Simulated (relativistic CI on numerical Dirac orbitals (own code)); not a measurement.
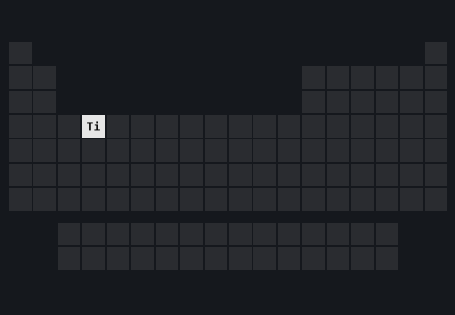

Fig. 1: The place of titanium in the periodic table.

# Relativistic CI calculation, with input and output: Ti³⁺

Ti³⁺. Level asked for: Dirac-Coulomb-Breit CI, KLI orbitals optimised for each configuration, model QED (radiative potential, 1s self-energy scaled to tabulated hydrogen-like ionisation energies), numerical settings as typed (relativistic CI on numerical Dirac orbitals, in-house).

### Input file
```
atom Ti  Z=22  charge=3  electrons=19
nucleus A=48  rms_radius_fm=3.5921
hamiltonian dirac-coulomb  breit=on  qed=on  c_scale=1
orbitals kli  potential=per-configuration
slater_scale 1
correlation none
mixing on
grid step=0.0125 r_max=25.7
scf mixing=0.4 start=green max_iterations=1 tolerance=2e-08 node_fill=0.05
configurations
  [Ar] 3d
end
```

The run was one of a batch that the task file lists, launched with:
```bash
python <driver script> task.json out
```

The program writes its results to a structured record and prints no log; tables and figures of this report are taken from that record.

### What the run reported

| quantity | value |
| --- | --- |
| outcome | not converged |
| hardware | 1 CPU thread, shared host |

### Diagnosis

This input holds a deliberate fault: iterations. The run did not meet its convergence test, so its last values are not results. Caveats: SCF of 1s2 2s2 2p6 3s2 3p6 3d did not converge.
